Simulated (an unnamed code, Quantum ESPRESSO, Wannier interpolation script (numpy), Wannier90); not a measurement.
# free-standing square Rh monolayer, spacing 2.74 A: anomalous Hall and Nernst conductivities from Wannier functions, part 2 of 3

Wanted: a Wannier model of free-standing square Rh monolayer, spacing 2.74 A with spin–orbit coupling, checked against the run, and its Hall response.

Quantum ESPRESSO and Wannier90; PBE, plane waves, spinors with spin–orbit coupling; Wannier interpolation.

So far. Step 2 (SCF on spinors): The run ends ferromagnetic, in the typed pattern.

### Step 7. Check of the interpolation

Level of this step: PBE plane-wave DFT on spinors with spin-orbit coupling, PseudoDojo norm-conserving fully relativistic potentials; Wannier interpolation (Wannier90).

Before any sum the model is held against the path.

The input, w.win:

```
(the same file with)
geninterp = true
```

The run is started by

```
OMP_NUM_THREADS=1 postw90.x w > geninterp.out
```

The log of the run:

```text
[excerpt: banners, tables of k-points and intermediate centres left out]
                                    SYSTEM
                                    ------
                              Lattice Vectors (Ang)
                    a_1     2.740000   0.000000   0.000000
                    a_2     0.000000   2.740000   0.000000
                    a_3     0.000000   0.000000  14.000000
                   Unit Cell Volume:     105.10640  (Ang^3)
                        Reciprocal-Space Vectors (Ang^-1)
                    b_1     2.293133   0.000000   0.000000
                    b_2     0.000000   2.293133   0.000000
                    b_3     0.000000   0.000000   0.448799
 *----------------------------------------------------------------------------*
 |   Site       Fractional Coordinate          Cartesian Coordinate (Ang)     |
 +----------------------------------------------------------------------------+
 | rh   1   0.00000   0.00000   0.50000   |    0.00000   0.00000   7.00000    |
 *----------------------------------------------------------------------------*
 *-------------------------------- POSTW90 -----------------------------------*
 |  Number of Wannier Functions               :                18             |
 |  Number of electrons per state             :                 1             |
 |  Scissor shift applied to conduction bands :             0.000             |
 |  Number of valence bands                   :       not defined             |
 |  Fermi energy (eV)                         :             0.000             |
 |  Output verbosity (1=low, 5=high)          :                 1             |
 |  Timing Level (1=low, 5=high)              :                 1             |
 |  Optimisation (0=memory, 3=speed)          :                 3             |
[... cut ...]
 *----------------------------------------------------------------------------*
 *----------------------------------------------------------------------------*
 *------------------------Generic Band Interpolation--------------------------*
 |  Compute Properties at given k-points      :                 T             |
 |  Calculate band gradients                  :                 F             |
 |  Write data into a single file             :                 T             |
 *----------------------------------------------------------------------------*
 *---------------------------------- K-MESH ----------------------------------*
 +----------------------------------------------------------------------------+
 |                    Distance to Nearest-Neighbour Shells                    |
 |                    ------------------------------------                    |
 |          Shell             Distance (Ang^-1)          Multiplicity         |
 |          -----             -----------------          ------------         |
 +----------------------------------------------------------------------------+
 | The b-vectors are chosen automatically                                     |
 | The following shells are used:                       1,  2                 |
 +----------------------------------------------------------------------------+
 |                        Shell   # Nearest-Neighbours                        |
 |                        -----   --------------------                        |
 |                          1               2                                 |
 |                          2               4                                 |
 +----------------------------------------------------------------------------+
 | Completeness relation is fully satisfied [Eq. (B1), PRB 56, 12847 (1997)]  |
 +----------------------------------------------------------------------------+
 |                  b_k Vectors (Ang^-1) and Weights (Ang^2)                  |
 |                  ----------------------------------------                  |
 |            No.         b_k(x)      b_k(y)      b_k(z)        w_b           |
 |            ---        --------------------------------     --------        |
 +----------------------------------------------------------------------------+
 |                           b_k Directions (Ang^-1)                          |
 |                           -----------------------                          |
 |            No.           x           y           z                         |
 |            ---        --------------------------------                     |
 +----------------------------------------------------------------------------+
 Reading restart information from file w.chk :
 written on   at 22:22:07 ... done
 *---------------------------------------------------------------------------*
 |                      Generic Band Interpolation routines                  |
 *---------------------------------------------------------------------------*
 |                                All done.                                  |
 *---------------------------------------------------------------------------*
 All done: postw90 exiting
```

Wannier model against the run's bands. Electronic bands along the path, in eV, zero at the Fermi level; # counts the bands kept:

| point | #6 | #7 | #8 | #9 | #10 | #11 | #12 | #13 |
| --- | --- | --- | --- | --- | --- | --- | --- | --- |
| Γ | -1.00 | -0.60 | -0.54 | -0.07 | 0.41 | 0.61 | 1.18 | 1.77 |
| X | -1.02 | -0.47 | -0.23 | 0.07 | 0.71 | 2.65 | 2.71 | 5.15 |
| M | -1.19 | -0.73 | 0.40 | 1.24 | 2.00 | 7.30 | 7.52 | 7.77 |
| Γ | -1.00 | -0.60 | -0.54 | -0.07 | 0.41 | 0.61 | 1.18 | 1.77 |

The same for DFT:

```csv
point,#6,#7,#8,#9,#10,#11,#12,#13
Γ,-1.00,-0.60,-0.54,-0.07,0.41,0.61,1.18,1.77
X,-1.01,-0.47,-0.23,0.08,0.71,2.22,2.27,5.08
M,-1.19,-0.73,0.41,1.24,2.00,6.74,6.94,7.17
Γ,-1.00,-0.60,-0.54,-0.07,0.41,0.61,1.18,1.77
```

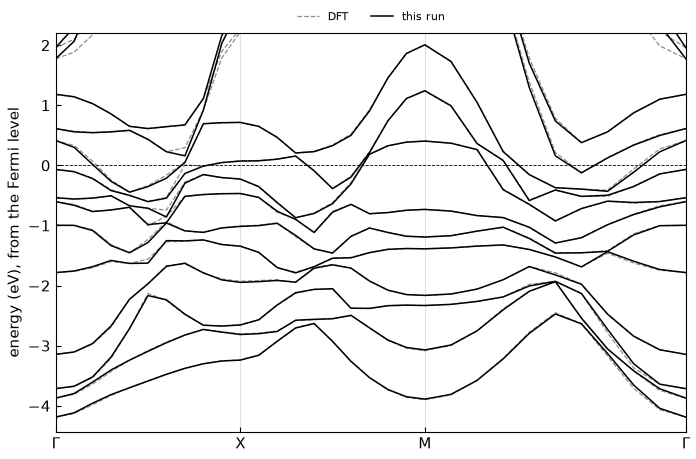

Electronic bands along the path; dashed: DFT.

This step gave:

```yaml
miss_along_the_path_near_the_fermi_energy_r_m_s: 0.0189 eV
miss_along_the_path_near_the_fermi_energy_largest: 0.1427 eV
```

### Step 8. Hall conductivity by postw90

postw90 sums the same curvature point by point at zero temperature, here on a coarse mesh as a check of size and sign.

The input, w.win:

```
(the same file with)
berry = true
berry_task = ahc
berry_kmesh = 55 55 1
berry_curv_adpt_kmesh = 5
berry_curv_adpt_kmesh_thresh = 50
fermi_energy_min = -2.6253
fermi_energy_max = -0.6253
fermi_energy_step = 0.1
```

The run is started by

```
OMP_NUM_THREADS=1 mpirun -n 2 postw90.x w > ahc.out
```

The log of the run:

```text
[excerpt: banners, tables of k-points and intermediate centres left out]
                                    SYSTEM
                                    ------
                              Lattice Vectors (Ang)
                    a_1     2.740000   0.000000   0.000000
                    a_2     0.000000   2.740000   0.000000
                    a_3     0.000000   0.000000  14.000000
                   Unit Cell Volume:     105.10640  (Ang^3)
                        Reciprocal-Space Vectors (Ang^-1)
                    b_1     2.293133   0.000000   0.000000
                    b_2     0.000000   2.293133   0.000000
                    b_3     0.000000   0.000000   0.448799
 *----------------------------------------------------------------------------*
 |   Site       Fractional Coordinate          Cartesian Coordinate (Ang)     |
 +----------------------------------------------------------------------------+
 | rh   1   0.00000   0.00000   0.50000   |    0.00000   0.00000   7.00000    |
 *----------------------------------------------------------------------------*
 *-------------------------------- POSTW90 -----------------------------------*
 |  Number of Wannier Functions               :                18             |
 |  Number of electrons per state             :                 1             |
 |  Scissor shift applied to conduction bands :             0.000             |
 |  Number of valence bands                   :       not defined             |
 |  Fermi energy     :      21 steps from   -2.625 to   -0.625 eV             |
 |  Output verbosity (1=low, 5=high)          :                 1             |
 |  Timing Level (1=low, 5=high)              :                 1             |
 |  Optimisation (0=memory, 3=speed)          :                 3             |
[... cut ...]
 ==========     0.0000    -0.0000   354.9859
 Fermi energy (ev):   -1.6253
  Points triggering refinement:   16( 0.53%)
 AHC (S/cm)       x          y          z
 ==========     0.0000    -0.0000    26.4097
 Fermi energy (ev):   -1.5253
  Points triggering refinement:   16( 0.53%)
 AHC (S/cm)       x          y          z
 ==========    -0.0000    -0.0000   318.8780
 Fermi energy (ev):   -1.4253
  Points triggering refinement:    0( 0.00%)
 AHC (S/cm)       x          y          z
 ==========    -0.0000    -0.0000   135.2698
 Fermi energy (ev):   -1.3253
  Points triggering refinement:    0( 0.00%)
 AHC (S/cm)       x          y          z
 ==========    -0.0000    -0.0000   167.1972
 Fermi energy (ev):   -1.2253
  Points triggering refinement:    0( 0.00%)
 AHC (S/cm)       x          y          z
 ==========    -0.0000    -0.0000   230.2601
 Fermi energy (ev):   -1.1253
  Points triggering refinement:    0( 0.00%)
 AHC (S/cm)       x          y          z
 ==========     0.0000     0.0000   210.2333
 Fermi energy (ev):   -1.0253
  Points triggering refinement:   16( 0.53%)
 AHC (S/cm)       x          y          z
 ==========     0.0000     0.0000    72.9299
 Fermi energy (ev):   -0.9253
  Points triggering refinement:    0( 0.00%)
 AHC (S/cm)       x          y          z
 ==========     0.0000     0.0000    22.8883
 Fermi energy (ev):   -0.8253
  Points triggering refinement:    0( 0.00%)
 AHC (S/cm)       x          y          z
 ==========     0.0000     0.0000    16.8730
 Fermi energy (ev):   -0.7253
  Points triggering refinement:    0( 0.00%)
 AHC (S/cm)       x          y          z
 ==========     0.0000     0.0000    15.4389
 Fermi energy (ev):   -0.6253
  Points triggering refinement:    0( 0.00%)
 AHC (S/cm)       x          y          z
 ==========     0.0000     0.0000    11.6939
 All done: postw90 exiting
```

T = 0 K, mesh [55, 55, 1]. Anomalous Hall conductivity, xy against shift of the Fermi energy, zero at the Fermi energy typed for the model:

```csv
shift of the Fermi energy (eV),"anomalous Hall conductivity, xy (e²/h)"
-1.000,-1.01
-0.900,-1.58
-0.800,-1.17
-0.700,-1.28
-0.600,-2.50
-0.500,-0.149
-0.400,0.223
-0.300,0.777
-0.200,1.32
-0.100,1.28
0.000,0.095
0.100,1.15
0.200,0.489
0.300,0.604
0.400,0.832
0.500,0.76
0.600,0.263
0.700,0.083
0.800,0.061
0.900,0.056
1.000,0.042
```

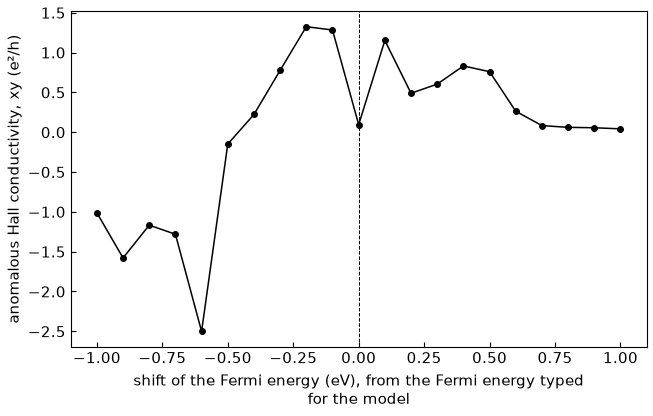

Anomalous Hall conductivity, xy against shift of the Fermi energy.

The scan is centred on the Fermi energy typed for the model. At zero temperature and on this coarse mesh it is a rough check: at zero shift it gives 0.095 against 0.842 from the script's dense sum, whose Fermi energy is moved by -60 meV.

[end of part 2 of 3]

[Logs and program files are shortened in this print: banners, set-up blocks, solver, clock and traceback lines can be left out without a mark of their own.]

[Logs are printed without paths, hosts, clocks, repeated set-up lines and the standing remarks that a program may print on its own settings, such as how far it seeks lower states.]

[Hosts, paths, dates, database ids (printed as entryN), source tags and the programs' standing remarks are cut or masked in the printed files.]

[Where a cell is said to come from a database of computed structures, the database is the Materials Project.]

[Lattice constants of own cells that a recipe calls measured were typed without a cited source.]

[This study's Quantum ESPRESSO runs used version 7.5.]
